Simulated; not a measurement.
# MoS2 monolayer (2H) under uniaxial strain along a, the zigzag direction, with the width clamped

Wanted: the shifts of the zone-centre modes of MoS2 monolayer (2H) with strain.

Method: DFT PBEsol, scalar-relativistic, plane waves, PAW; PAW set soft_1.

**1. The structure**

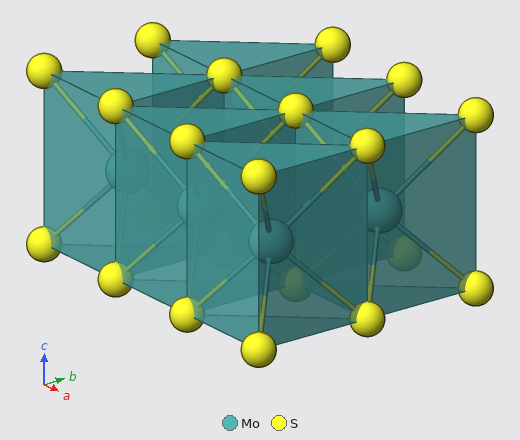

Start, viewed slightly off an axis; molybdenum teal, sulfur yellow. 3×2×1 cells are drawn. Some periodic images of atoms are drawn too.

The cell holds 3 atoms: 1 Mo and 2 S. Cell: a = 3.170 Å, b = 3.170 Å, c = 30.000 Å, α = 90.0°, β = 90.0°, γ = 120.0°. Vacuum lies along c. The height across the vacuum is the one that the program set for its solve, not the one typed.

Structure file:

```cif
data_structure
_symmetry_space_group_name_H-M 'P 1'
_symmetry_Int_Tables_number 1
_cell_length_a 3.1700
_cell_length_b 3.1700
_cell_length_c 30.0000
_cell_angle_alpha 90.000
_cell_angle_beta 90.000
_cell_angle_gamma 120.000
_cell_volume 261.08
loop_
_atom_site_label
_atom_site_type_symbol
_atom_site_fract_x
_atom_site_fract_y
_atom_site_fract_z
_atom_site_occupancy
Mo1 Mo 0.33333 0.66667 0.33333 1
S2 S 0.66667 0.33333 0.38500 1
S3 S 0.66667 0.33333 0.28167 1
```

**2. Relaxation**

The cell and atoms are relaxed, since residual forces and stress would shift the frequencies. The program lengthens the typed cell of 20.0 Å along the normal to 30.0 Å, as its cut-off of the electrostatics needs, and moves no atom.

Contents of input.yaml:

```yaml
crystal:
  lattice:
    - [3.17, 0.0, 0.0]
    - [-1.585, 2.7453, 0.0]
    - [0.0, 0.0, 20.0]
  atoms:
    - { symbol: Mo, position: [0.333333, 0.666667, 0.5] }
    - { symbol: S, position: [0.666667, 0.333333, 0.5775] }
    - { symbol: S, position: [0.666667, 0.333333, 0.4225] }
  periodic: [true, true, false]
kpoints:
  mp_grid: { grid: [12, 12, 1] }
hamiltonian:
  xc: pbesol
  pseudopotentials: { kind: paw, paw: { folder: soft_1 }, xc_functional: pbe }
scf:
  occupations: { method: gaussian, width: 0.02 }
output:
  forces: true
  stress: true
  eigenvalues: true
relax:
  adjacent_minimum: "off"
  f_tol: 0.005
  max_steps: 80
  cell: { stress_2d_tol: 0.02 }
```

Launch:

```
dft run input.yaml --threads 4 --pin off --max-ram 16384MiB --backend cpu --events-out ev --progress --plain --runs-dir out
```

Numbers of over 12 decimals in the logs are rounded to 6 here.

Log:

```text
Warning: crystal.periodic: the lattice vector that does not repeat stood 0.000° off the slab's normal, 20.000 Å along it as the deck builds it. The run solves the slab on a vector along the normal, 30.000 Å long, with every atom where it was (on the deck's vector they left 16.90 Å outside them, and the widest stretch free of ions among them is 1.55 Å). A fractional position that the run reports is one of the run's ce [...]
Warning: the atoms were moved onto the symmetric positions of the space group found under crystal.symmetry.tolerance 1.0e-5 (fractional; no operation is sought that the atoms, as they stand in a round, miss by more than twice it, and no atom is moved by as much as it), and the run uses the moved positions. Before a round's move an operation carried an atom to 4.23e-6 Å from where it should land, the largest such dist [...]
crystal.periodic: the lattice vector that does not repeat stood 0.000° off the slab's normal, 20.000 Å along it as the deck builds it. The run solves the slab on a vector along the normal, 30.000 Å long, with every atom where it was (on the deck's vector they left 16.90 Å outside them, and the widest stretch free of ions among them is 1.55 Å). A fractional position that the run reports is one of the run's cell, which [...]
Engine: dft, x86_64-unknown-linux-gnu
Pseudopotentials: kind: paw
Pseudopotential: Mo, paw, valence charge 14, recommended cutoff 420 eV (normal), soft_1/Mo.paw
Pseudopotential: S, paw, valence charge 6, recommended cutoff 420 eV (normal), soft_1/S.paw
Functional definition: PBEsol
  exchange = pbesol_x
  correlation = pbesol_c
Crystal: 3 atoms, lattice volume = 261.078 Å³
Basis set: ecut = 420 eV, 5057 PW (Γ), exchange–correlation on 48×48×432 points (8 copies of the dense FFT grid, shifted against one another)
Bands: 17, of which v1, the nominal top of the filled ones, is band 13 counted from 1 (12 counted from 0)
Symmetry: 12 space group operations
Space group: P-6m2 (ITA 187), of the structure as read, at distance tolerance 6.4e-5 Å
k-points: 19 of 144 (time reversal used)
Non-local potential: Mo, projectors of the file, l = 0: 3, l = 1: 2, l = 2: 2, l = 3: 1
Non-local potential: S, projectors of the file, l = 0: 2, l = 1: 2, l = 2: 1
PAW form: soft (Blöchl's): semilocal exchange-correlation on the pseudo side does not see the compensation charge
PAW frozen core: Mo, regenerated for the run's functional, and the local potential with it (the file was generated under x = pbe(κ = 0.804, μ = 0.219515), c = pbe(β = 0.066725))
PAW frozen core: S, regenerated for the run's functional, and the local potential with it (the file was generated under x = pbe(κ = 0.804, μ = 0.219515), c = pbe(β = 0.066725))
PAW one-centre angular grid: Mo, 590 points (default); XC on 64 Gauss nodes
PAW one-centre angular grid: S, 110 points (default); XC on 64 Gauss nodes
Initial density: superposition of atomic densities (neutral atoms: chi_scale 0, normalization atom)
Initial wavefunctions: pseudopotential atomic-orbital guess
Functional: x = pbesol(κ = 0.804, μ = 0.123457), c = pbesol(β = 0.046)
SCF iter   1: F=—  HF=-6671.634193 eV  |F-HF|=—  |Δ(HF+E_count)|=         —  Δρ=3.96e-2  dr2=6.10e0  ethr=3.10e-3  ⟨swp⟩=18.7  Hψ=3799  notcnv=0
preconditioner: auto → none  [insulator: Δε(μ)=1.856 eV  Ē_g=8.953 eV  σ=0.020 eV  W_gap=1.00  n_scr=16 (ndim 8)  ℏωp=9.8 eV  f_vac=0.759  D(μ)=0.00/eV (n_scr^D=0)  ε∞_Penn≈2.2]
SCF iter   2: F=—  HF=-6672.853832 eV  |F-HF|=—  |Δ(HF+E_count)|=    1.22e0  Δρ=5.36e-2  dr2=2.09e1  ethr=3.10e-3  ⟨swp⟩=5.6  Hψ=1313  notcnv=0  recentre
SCF iter   3: F=—  HF=-6670.479501 eV  |F-HF|=—  |Δ(HF+E_count)|=    2.37e0  Δρ=2.00e-2  dr2=1.60e0  ethr=3.10e-3  ⟨swp⟩=5.5  Hψ=1166  notcnv=0
SCF iter   4: F=—  HF=-6670.173857 eV  |F-HF|=—  |Δ(HF+E_count)|=   3.06e-1  Δρ=5.25e-3  dr2=3.21e-2  ethr=3.10e-3  ⟨swp⟩=4.1  Hψ=920  notcnv=0
SCF iter   5: F=—  HF=-6670.167536 eV  |F-HF|=—  |Δ(HF+E_count)|=   6.32e-3  Δρ=1.26e-3  dr2=7.18e-3  ethr=1.24e-4  ⟨swp⟩=3.8  Hψ=862  notcnv=0
SCF iter   6: F=—  HF=-6670.166228 eV  |F-HF|=—  |Δ(HF+E_count)|=   1.31e-3  Δρ=1.16e-4  dr2=1.63e-5  ethr=2.76e-5  ⟨swp⟩=3.8  Hψ=779  notcnv=0
SCF iter   7: F=—  HF=-6670.166237 eV  |F-HF|=—  |Δ(HF+E_count)|=   9.02e-6  Δρ=2.74e-5  dr2=9.55e-7  ethr=6.25e-8  ⟨swp⟩=4.3  Hψ=903  notcnv=0
SCF iter   8: F=—  HF=-6670.166237 eV  |F-HF|=—  |Δ(HF+E_count)|=   4.70e-9  Δρ=8.02e-6  dr2=1.13e-7  ethr=3.85e-10  ⟨swp⟩=13.3  Hψ=2480  notcnv=0
SCF iter   9: F=-6670.166237 eV  HF=-6670.166237 eV  |F-HF|=5.73e-10  |Δ(HF+E_count)|=   1.34e-8  Δρ=9.15e-7  dr2=1.79e-9  ethr=3.85e-10  ⟨swp⟩=5.9  Hψ=1307  notcnv=0
SCF 1 converged in 9 iterations: F = -6670.166237 eV  dr2 = 1.79e-9
  greatest PAW one-centre occupation: 0.999 electrons in one spin orbital (limit 2), on the Mo atom at site 0 (counted from 0), in its partial waves of l = 0
relax step   1: F+E_penalty+E_count = -6670.16623727 eV  Δ(F+E_penalty+E_count) = +0.000e0 eV  max|allowed force component| = 3.176e-2 eV/Å  Δτ_max = 0.0000 Å  P = -1.635 N/m  Ω = 261.078 Å³  fix = [c, alpha, beta]  reactions: c -0.000 N/m  (9 SCF iters, dr2 threshold 1.00e-7 eV, accepted)
Crystal: 3 atoms, lattice volume = 254.526 Å³
Basis set: ecut = 420 eV, 4925 PW (Γ), exchange–correlation on 48×48×432 points (8 copies of the dense FFT grid, shifted against one another)
Initial density: handed on by an earlier stage of this run
Initial wavefunctions: those handed on with the density
iter 1 solved again at ethr=1.40e-5 eV; its pass at ethr=3.10e-3 eV (dr2=3.65e-3 eV) is discarded
SCF iter   1: F=—  HF=-6670.173762 eV  |F-HF|=—  |Δ(HF+E_count)|=         —  Δρ=9.52e-4  dr2=4.26e-3  ethr=1.40e-5  ⟨swp⟩=4.4  Hψ=3765  notcnv=0
preconditioner: auto → none  [insulator: Δε(μ)=1.865 eV  Ē_g=8.217 eV  σ=0.020 eV  W_gap=1.00  n_scr=16 (ndim 8)  ℏωp=9.9 eV  f_vac=0.765  D(μ)=0.00/eV (n_scr^D=0)  ε∞_Penn≈2.4]
SCF iter   2: F=—  HF=-6670.173533 eV  |F-HF|=—  |Δ(HF+E_count)|=   2.30e-4  Δρ=8.65e-4  dr2=6.51e-3  ethr=1.40e-5  ⟨swp⟩=3.9  Hψ=779  notcnv=0
SCF iter   3: F=—  HF=-6670.172931 eV  |F-HF|=—  |Δ(HF+E_count)|=   6.01e-4  Δρ=5.71e-4  dr2=2.17e-3  ethr=1.40e-5  ⟨swp⟩=3.5  Hψ=712  notcnv=0
SCF iter   4: F=—  HF=-6670.172653 eV  |F-HF|=—  |Δ(HF+E_count)|=   2.78e-4  Δρ=2.74e-4  dr2=3.48e-4  ethr=8.34e-6  ⟨swp⟩=1.5  Hψ=360  notcnv=0
SCF iter   5: F=—  HF=-6670.172633 eV  |F-HF|=—  |Δ(HF+E_count)|=   2.00e-5  Δρ=5.91e-5  dr2=2.10e-5  ethr=1.34e-6  ⟨swp⟩=3.2  Hψ=586  notcnv=0
SCF iter   6: F=—  HF=-6670.172628 eV  |F-HF|=—  |Δ(HF+E_count)|=   5.17e-6  Δρ=3.83e-5  dr2=8.09e-6  ethr=8.09e-8  ⟨swp⟩=2.8  Hψ=595  notcnv=0
SCF iter   7: F=—  HF=-6670.172627 eV  |F-HF|=—  |Δ(HF+E_count)|=   1.03e-6  Δρ=1.23e-5  dr2=9.11e-7  ethr=3.11e-8  ⟨swp⟩=2.8  Hψ=592  notcnv=0
SCF iter   8: F=-6670.172627 eV  HF=-6670.172627 eV  |F-HF|=3.54e-8  |Δ(HF+E_count)|=   1.45e-7  Δρ=6.94e-6  dr2=5.71e-8  ethr=1.15e-9  ⟨swp⟩=10.9  Hψ=2079  notcnv=0
SCF 2 converged in 8 iterations: F = -6670.172627 eV  dr2 = 5.71e-8
relax step   2: F+E_penalty+E_count = -6670.17262699 eV  Δ(F+E_penalty+E_count) = -6.390e-3 eV  max|allowed force component| = 1.264e-1 eV/Å  Δτ_max = 0.0186 Å  P = +0.337 N/m  Ω = 254.526 Å³  energy of the carried Pulay correction = +2.554e-4 eV  fix = [c, alpha, beta]  reactions: c +0.000 N/m  (8 SCF iters, dr2 threshold 3.00e-7 eV, accepted)
Crystal: 3 atoms, lattice volume = 256.227 Å³
Basis set: ecut = 420 eV, 4961 PW (Γ), exchange–correlation on 48×48×432 points (8 copies of the dense FFT grid, shifted against one another)
iter 1 solved again at ethr=1.75e-6 eV; its pass at ethr=3.10e-3 eV (dr2=4.56e-4 eV) is discarded
SCF iter   1: F=—  HF=-6670.174564 eV  |F-HF|=—  |Δ(HF+E_count)|=         —  Δρ=4.55e-4  dr2=4.99e-4  ethr=1.75e-6  ⟨swp⟩=4.7  Hψ=3505  notcnv=0
preconditioner: auto → none  [insulator: Δε(μ)=1.800 eV  Ē_g=8.215 eV  σ=0.020 eV  W_gap=1.00  n_scr=16 (ndim 8)  ℏωp=9.8 eV  f_vac=0.767  D(μ)=0.00/eV (n_scr^D=0)  ε∞_Penn≈2.4]
SCF iter   2: F=—  HF=-6670.174440 eV  |F-HF|=—  |Δ(HF+E_count)|=   1.23e-4  Δρ=2.32e-4  dr2=1.86e-4  ethr=1.75e-6  ⟨swp⟩=3.2  Hψ=622  notcnv=0
SCF iter   3: F=—  HF=-6670.174469 eV  |F-HF|=—  |Δ(HF+E_count)|=   2.90e-5  Δρ=2.49e-4  dr2=4.44e-4  ethr=7.17e-7  ⟨swp⟩=3.8  Hψ=770  notcnv=0
SCF iter   4: F=—  HF=-6670.174410 eV  |F-HF|=—  |Δ(HF+E_count)|=   5.99e-5  Δρ=6.02e-5  dr2=1.26e-5  ethr=7.17e-7  ⟨swp⟩=2.5  Hψ=497  notcnv=0
SCF iter   5: F=—  HF=-6670.174408 eV  |F-HF|=—  |Δ(HF+E_count)|=   1.12e-6  Δρ=1.33e-5  dr2=3.31e-7  ethr=4.84e-8  ⟨swp⟩=3.4  Hψ=673  notcnv=0
SCF iter   6: F=-6670.174408 eV  HF=-6670.174408 eV  |F-HF|=2.78e-8  |Δ(HF+E_count)|=   1.86e-8  Δρ=3.06e-6  dr2=3.43e-8  ethr=1.15e-9  ⟨swp⟩=10.8  Hψ=2114  notcnv=0
SCF 3 converged in 6 iterations: F = -6670.174408 eV  dr2 = 3.43e-8
relax step   3: F+E_penalty+E_count = -6670.17440844 eV  Δ(F+E_penalty+E_count) = -1.781e-3 eV  max|allowed force component| = 3.258e-2 eV/Å  Δτ_max = 0.0118 Å  P = +0.078 N/m  Ω = 256.227 Å³  energy of the carried Pulay correction = +1.884e-4 eV  fix = [c, alpha, beta]  reactions: c +0.000 N/m  (6 SCF iters, dr2 threshold 3.00e-7 eV, accepted)
[...]
relax step   4: F+E_penalty+E_count = -6670.17446201 eV  Δ(F+E_penalty+E_count) = -5.357e-5 eV  max|allowed force component| = 8.695e-5 eV/Å  Δτ_max = 0.0016 Å  P = +0.001 N/m  Ω = 256.258 Å³  energy of the carried Pulay correction = +1.872e-4 eV  fix = [c, alpha, beta]  reactions: c +0.000 N/m  (5 SCF iters, dr2 threshold 6.63e-8 eV, accepted)
Initial wavefunctions: pseudopotential atomic-orbital guess (no wavefunctions were taken with the density)
iter 1 solved again at ethr=4.52e-7 eV; its pass at ethr=3.10e-3 eV (dr2=1.18e-4 eV) is discarded
SCF iter   1: F=—  HF=-6670.174283 eV  |F-HF|=—  |Δ(HF+E_count)|=         —  Δρ=1.01e-5  dr2=5.35e-8  ethr=4.52e-7  ⟨swp⟩=6.4  Hψ=5367  notcnv=0
eigensolver tolerance schedule: the retry pair's looser diagonalisation over-reported the residual by 2196.74 of it (diagonalisation noise at 0.47 of the residual, at the tolerance the schedule requests for it); recorded, not acted on — ethr = c·dr2/N_el stays at c = 1.0e-1
preconditioner: auto → none  [insulator: Δε(μ)=1.806 eV  Ē_g=8.212 eV  σ=0.020 eV  W_gap=1.00  n_scr=16 (ndim 8)  ℏωp=9.8 eV  f_vac=0.767  D(μ)=0.00/eV (n_scr^D=0)  ε∞_Penn≈2.4]
SCF iter   2: F=—  HF=-6670.174277 eV  |F-HF|=—  |Δ(HF+E_count)|=   6.16e-6  Δρ=5.48e-6  dr2=8.20e-8  ethr=2.06e-10  ⟨swp⟩=5.8  Hψ=1178  notcnv=0
SCF iter   3: F=—  HF=-6670.174277 eV  |F-HF|=—  |Δ(HF+E_count)|=   7.90e-9  Δρ=4.62e-6  dr2=7.34e-8  ethr=2.06e-10  ⟨swp⟩=3.3  Hψ=598  notcnv=0
SCF iter   4: F=—  HF=-6670.174277 eV  |F-HF|=—  |Δ(HF+E_count)|=   3.23e-9  Δρ=2.12e-6  dr2=5.97e-9  ethr=2.06e-10  ⟨swp⟩=2.1  Hψ=348  notcnv=0
SCF iter   5: F=—  HF=-6670.174277 eV  |F-HF|=—  |Δ(HF+E_count)|=   3.59e-9  Δρ=5.32e-7  dr2=4.43e-10  ethr=2.29e-11  ⟨swp⟩=3.3  Hψ=627  notcnv=0
SCF iter   6: F=—  HF=-6670.174277 eV  |F-HF|=—  |Δ(HF+E_count)|=  1.62e-10  Δρ=1.50e-7  dr2=1.29e-10  ethr=1.70e-12  ⟨swp⟩=3.2  Hψ=684  notcnv=0
SCF iter   7: F=—  HF=-6670.174277 eV  |F-HF|=—  |Δ(HF+E_count)|=  4.55e-12  Δρ=3.12e-8  dr2=3.56e-12  ethr=1.00e-12  ⟨swp⟩=11.8  Hψ=2796  notcnv=0
SCF iter   8: F=-6670.174277 eV  HF=-6670.174277 eV  |F-HF|=2.55e-11  |Δ(HF+E_count)|=  1.91e-11  Δρ=1.39e-8  dr2=5.40e-13  ethr=1.00e-12  ⟨swp⟩=7.9  Hψ=1688  notcnv=0
SCF 5 converged in 8 iterations: F = -6670.174277 eV  dr2 = 5.40e-13
relax step   5: F+E_penalty+E_count = -6670.17427677 eV  Δ(F+E_penalty+E_count) = +1.852e-4 eV  max|allowed force component| = 1.546e-5 eV/Å  Δτ_max = 0.0000 Å  P = +0.000 N/m  Ω = 256.258 Å³  fix = [c, alpha, beta]  reactions: c +0.000 N/m  stress off target by 1.00e-4 N/m on what of the cell is left free  SCF on the basis re-selected at this cell (its energy is not comparable with the rows above)  (8 SCF iters)
basis re-selected at this cell: Δ(F+E_penalty+E_count) = +1.852e-4 eV, ΔP = -0.001 N/m vs the last step (what re-selecting the basis moved, of the pressure what is left beyond the Pulay correction that the steps carried, after the strain that the cell walked since its last selection, with what the two solves' SCF thresholds leave and, on support functions, any second-order correction that the steps lacked; it is no m [...]
SCF converged after 8 iterations
Free energy (F): -6670.174277 eV
Harris-Foulkes:  -6670.174277 eV  (|F-HF|=2.55e-11)
Internal energy: -6670.174277 eV  (E = F + TS)
E sigma→0 (E₀):  -6670.174277 eV
Fermi energy:    -5.065387 eV
--- Per-component energies (eV) ---
  E_band       = -576.720089
  E_kinetic    = 634.928655
  E_local      = -45286.642555  (includes V_loc(G=0)·N_el)
  E_nonlocal   = 219.087805
  E_hartree    = 22210.518083
  E_xc         = -351.935282
  E_vxc        = -385.283877  (∫ρ·V_xc dr)
  E_paw        = -4338.633638  (= ΣΔE_a)
  E_vpaw       = -179.846313  (= ΣTr[D̂ρ^β])
  E_aug_tail   = 0.000040  (compensation charges beyond the density's cutoff)
  E_ewald      = 20242.169416
  E_core_change = 0.333199  (= ΣΔE_core)
  E_smearing   = -0.000000  (= −TS)
  E_closure    = -0.000000  (closes the sum)
  Σ components = -6670.174277   (vs F -6670.174277, Δ=0.00e0)
--- Forces (eV/Å), atoms counted from 1 ---
  atom   1  Mo    -0.00000000     0.00000000     0.00000000
  atom   2  S     -0.00000000    -0.00000000     0.00001546
  atom   3  S      0.00000000    -0.00000000    -0.00001546
  max |Σ_I F_I| component: 1.23e-16 eV/Å
--- 2D stress c σ (N/m, compression-positive) ---
        0.000100      -0.000000      -0.000000
        0.000000       0.000100       0.000000
       -0.000000       0.000000       0.000000
  P = ½ c Tr σ = 0.0001 N/m
--- Band table (eV; the first three rows and the last of 19) ---
  k-point 0: bands = [... 9 lower, -7.8155, -7.4266, -7.4266, -6.0406, -3.0716, -3.0716, -2.7952, -2.7952]
  k-point 1: bands = [... 9 lower, -8.2923, -7.5995, -7.1148, -6.0836, -3.2190, -3.1071, -2.9207, -2.8820]
  k-point 2: bands = [... 9 lower, -8.1506, -8.0049, -7.0302, -6.3013, -3.6041, -3.2856, -3.2095, -2.4509]
  k-point 18: bands = [... 9 lower, -9.5309, -8.9136, -8.1442, -5.9686, -4.1622, -2.9125, -2.2536, -0.8395]
--- Relaxed structure (4 steps of the walk, 4 accepted, 1 SCFs on fresh bases) ---
  F+E_penalty+E_count = -6670.17427677 eV   max|allowed force component| = 1.546e-5 eV/Å   (the final SCF, on the basis selected at the relaxed cell)
  cell:  # Å, volume = 256.2578 Å³
    - [3.140600, 0.0, 0]
    - [-1.570300, 2.719839, 0]
    - [0, 0, 30.0]
  atoms:
    - { symbol: Mo, position: [0.333333, 0.666667, 0.333333] }
    - { symbol: S, position: [0.666667, 0.333333, 0.385281] }
    - { symbol: S, position: [0.666667, 0.333333, 0.281386] }
```

Wall time 11 s (4 threads of Intel Xeon Platinum 8488C (Sapphire Rapids), shared host); peak memory 0.59 GiB.

Step by step:

```
step  energy less that of the first step (eV)  largest force component (eV/Å)  volume (Å³)
   1                                   0.0000                          0.0318       261.08
   2                                  -0.0064                          0.1264       254.53
   3                                  -0.0082                          0.0326       256.23
   4                                  -0.0082                          0.0001       256.26
  5*                                  -0.0080                          0.0000       256.26
```

Relaxation steps marked * repeat the geometry before them on a plane-wave basis chosen anew for their cell, so energy and pressure can jump there.

The run keeps the 12 symmetry operations that it works with, so distortions that break them were not tested.

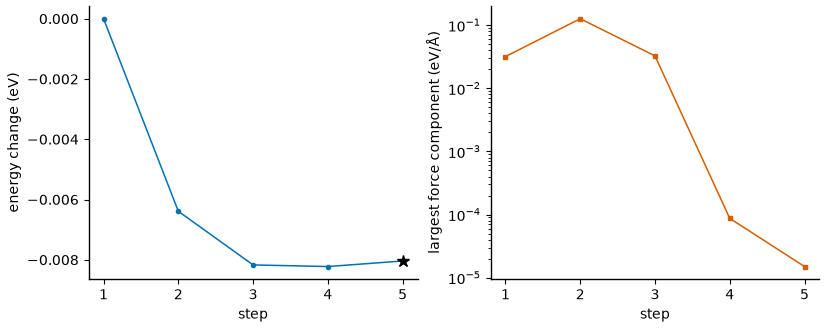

Energy and largest force along the relaxation. Stars mark steps on a basis chosen anew.

```
cell as run  before  after  change
      a (Å)   3.170  3.141  -0.9 %
      b (Å)   3.170  3.141  -0.9 %
```

The relaxed structure:

```cif
data_structure
_symmetry_space_group_name_H-M 'P 1'
_symmetry_Int_Tables_number 1
_cell_length_a 3.1406
_cell_length_b 3.1406
_cell_length_c 30.0000
_cell_angle_alpha 90.000
_cell_angle_beta 90.000
_cell_angle_gamma 120.000
_cell_volume 256.26
loop_
_atom_site_label
_atom_site_type_symbol
_atom_site_fract_x
_atom_site_fract_y
_atom_site_fract_z
_atom_site_occupancy
Mo1 Mo 0.33333 0.66667 0.33333 1
S2 S 0.66667 0.33333 0.38528 1
S3 S 0.66667 0.33333 0.28139 1
```

This step gave:

- gap on the k-mesh: 1.806 eV
- area per atom: 2.847 Å²

The relaxation ends with a largest force component of 1.5e-5 eV/Å.

**3. Tight relaxation**

Phonons need small forces and stress, so the relaxation is finished with tight tolerances on 12×12×1 k points.

Contents of input.yaml:

```yaml
crystal:
  lattice:
    - [3.1406000642, 0.0, 0.0]
    - [-1.5703000321, 2.7198394387, 0.0]
    - [0.0, 0.0, 30.0]
  atoms:
    - { symbol: Mo, position: [0.3333333333, 0.6666666667, 0.3333333333] }
    - { symbol: S, position: [0.6666666667, 0.3333333333, 0.3852806923] }
    - { symbol: S, position: [0.6666666667, 0.3333333333, 0.2813859744] }
  periodic: [true, true, false]
kpoints:
  mp_grid: { grid: [12, 12, 1] }
hamiltonian:
  xc: pbesol
  pseudopotentials: { kind: paw, paw: { folder: soft_1 }, xc_functional: pbe }
scf:
  occupations: { method: fixed }
output:
  forces: true
  stress: true
  eigenvalues: true
  write_density: true
  write_potential: true
  elf: true
  volumetric_format: npy
relax:
  adjacent_minimum: "off"
  f_tol: 0.001
  max_steps: 60
  cell: { stress_2d_tol: 0.002 }
```

Log:

```text
[...]
Crystal: 3 atoms, lattice volume = 256.258 Å³
Basis set: ecut = 420 eV, 4961 PW (Γ), exchange–correlation on 48×48×432 points (8 copies of the dense FFT grid, shifted against one another)
Bands: 17, of which v1, the nominal top of the filled ones, is band 13 counted from 1 (12 counted from 0)
Symmetry: 12 space group operations
[...]
--- Relaxed structure (1 steps of the walk, 1 accepted, 1 SCFs on fresh bases) ---
[...]
cell:  # Å, volume = 256.2578 Å³
    - [3.140600, 0.0, 0.0]
    - [-1.570300, 2.719839, 0.0]
    - [0.0, 0.0, 30.0]
  atoms:
    - { symbol: Mo, position: [0.333333, 0.666667, 0.333333] }
    - { symbol: S, position: [0.666667, 0.333333, 0.385281] }
    - { symbol: S, position: [0.666667, 0.333333, 0.281386] }
[key lines of the parts left out:]
SCF converged after 10 iterations
Free energy (F): -6670.174277 eV
Fermi energy:    -5.968621 eV
P = ½ c Tr σ = 0.0001 N/m
```

It took 6.2 s on 4 threads; peak memory 0.61 GiB.

Little changed from the start: no atom moved by 0.005 Å and no cell edge by 0.1 %.

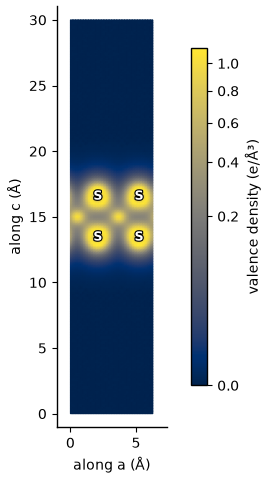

Valence density in the ac plane at fractional y = 0.333, with atoms of S within 0.2 Å of it. It is the smooth field of the valence electrons, not physical close to the nuclei. The colour scale is stretched toward low values.

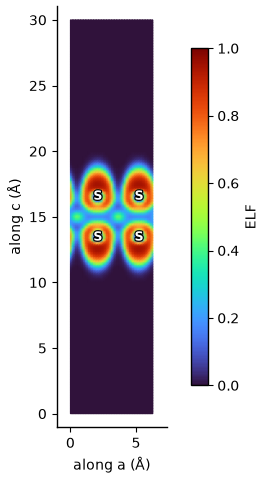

ELF in the ac plane at fractional y = 0.333, with atoms of S within 0.2 Å of it. It is the smooth field of the valence electrons, not physical close to the nuclei.

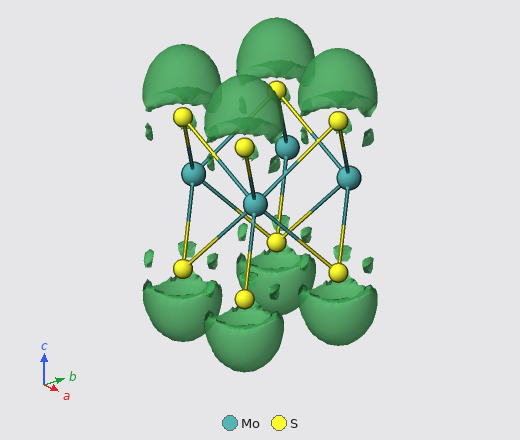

Surface of ELF = 0.85. 2×2×1 cells are drawn.

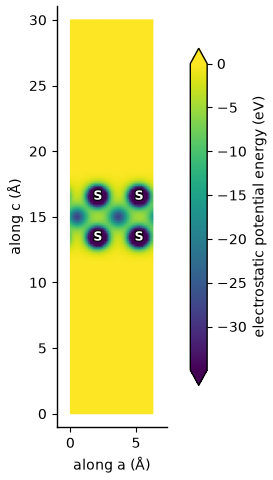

Electrostatic potential energy in the ac plane at fractional y = 0.333, with atoms of S within 0.2 Å of it. With pseudopotentials it is smooth inside the atoms' cores, unlike the true potential.

The largest force component left is 0.015 meV/Å, within the tolerances set.

[end of part 1 of 3]

[Logs are printed without paths, hosts, clocks, repeated set-up lines and the standing remarks that a program may print on its own settings, such as how far it seeks lower states.]

[Hosts, paths, dates, database ids (printed as entryN), source tags and the programs' standing remarks are cut or masked in the printed files.]
